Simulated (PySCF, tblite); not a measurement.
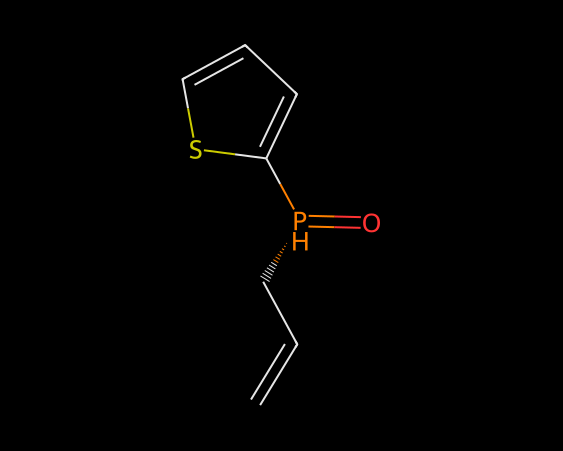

2D structure.

Give its SMILES.

Answer. C=CC[P@@H](=O)c1cccs1

What is the molecular formula?

Answer. C7H9OPS.

An optimisation with GFN2-xTB gave a structure of which point group?

Answer. C1.

More results for the same structure follow; atom numbers are the same in all pictures, views and colours differ. The geometry was computed by an optimisation with GFN2-xTB. A GFN2-xTB frequency run at this geometry shows a minimum.

## Bond orders

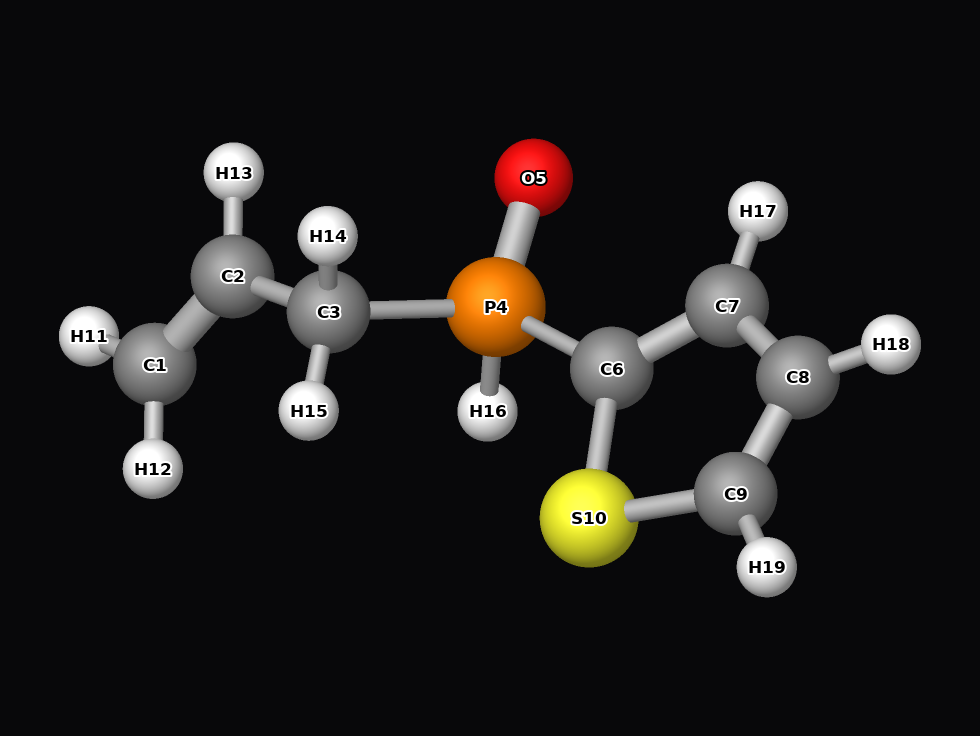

The thickness of each stick grows with its Mayer bond order. A GFN2-xTB frequency run at this geometry shows a minimum. Computed with PBE0/pcSseg-1 (PySCF 2.14.0).

Which bond between heavy atoms has the highest Mayer bond order?

Answer. C1–C2, 1.96, at a length of 1.320 Å.

List the Mayer bond orders of C1–C2, C2–C3, C3–P4, P4–O5, P4–C6, C6–C7, C6–S10, C7–C8, C8–C9, C9–S10 (bonds between heavy atoms, one of each equivalent set).

```csv
bond,Mayer order,length (Å)
C1–C2,1.96,1.320
C2–C3,1.04,1.492
C3–P4,0.89,1.838
P4–O5,1.84,1.461
P4–C6,0.80,1.794
C6–C7,1.58,1.365
C6–S10,1.12,1.732
C7–C8,1.28,1.409
C8–C9,1.57,1.359
C9–S10,1.19,1.716
```

## Dipole moment

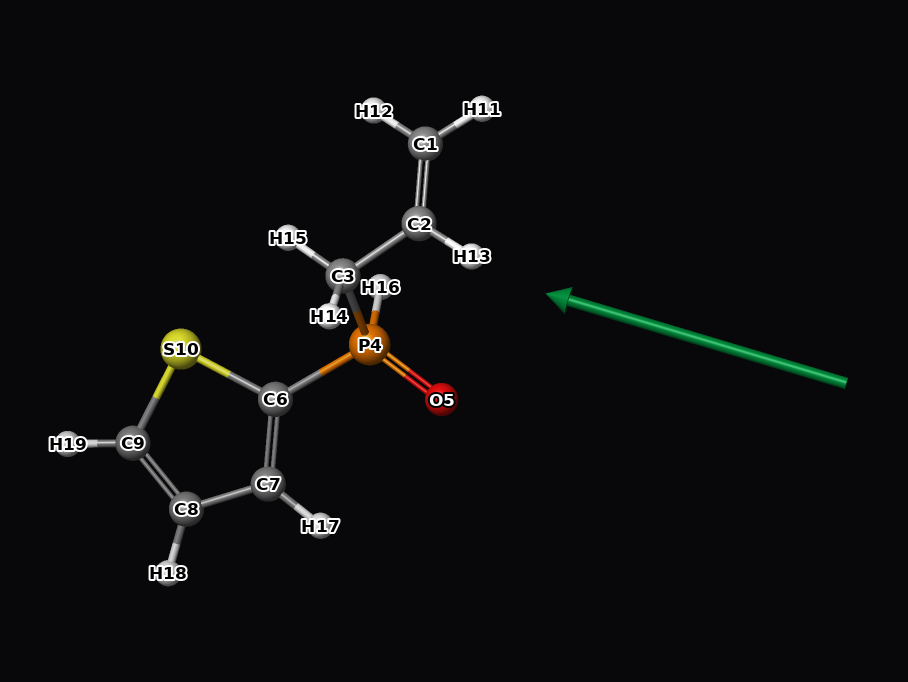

The arrow beside the molecule shows the direction of the dipole moment, from the negative to the positive end (its length means nothing). A GFN2-xTB frequency run at this geometry shows a minimum. Method: PBE0/pcSseg-1, gas phase (PySCF 2.14.0).

Estimate the dipole moment.

Answer. 3.59 D; it points from the side of O5, H13 to the side of H19 (the outermost atoms at the two ends).

## Quadrupole coupling

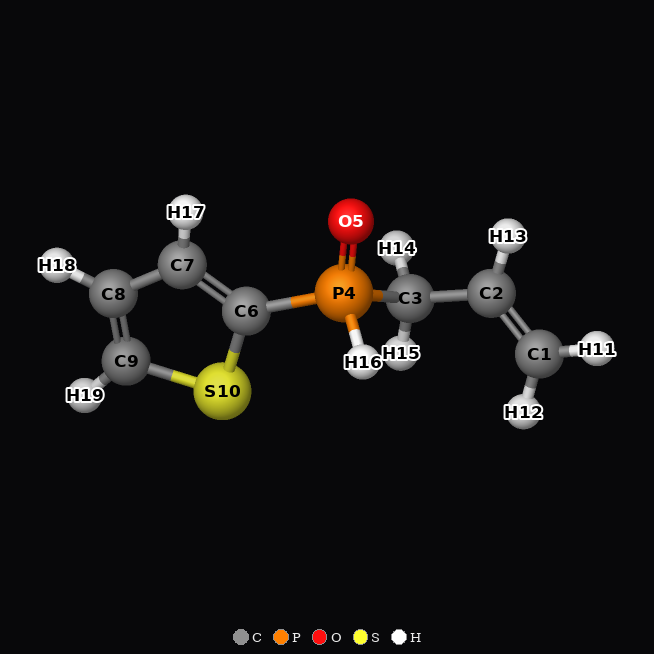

A GFN2-xTB frequency run at this geometry shows a minimum. Electric field gradients from the ground-state density, PBE0/pcSseg-1 (PySCF 2.14.0), non-relativistic apart from any core potentials.

Give the largest field-gradient component, the quadrupole coupling constant and the asymmetry for 17O at O5 (Q = −25.6 mb), 33S at S10 (Q = −67.81 mb).

```json
{"atom": "O5", "V_zz (a.u.)": "0.863", "e²qQ/h (MHz)": "−5.19", "η": "0.10"}
{"atom": "S10", "V_zz (a.u.)": "1.855", "e²qQ/h (MHz)": "−29.6", "η": "0.56"}
```

The geometry is semi-empirical. Around P such bond lengths and angles can be off by a tenth of an ångström or more and by several degrees, and values that hang on the shape move with them.

Cost: one of the runs behind this, the PBE0/pcSseg-1 NMR shielding run (19 atoms in its input), took 2.3 min of wall time on one thread (processor not recorded).
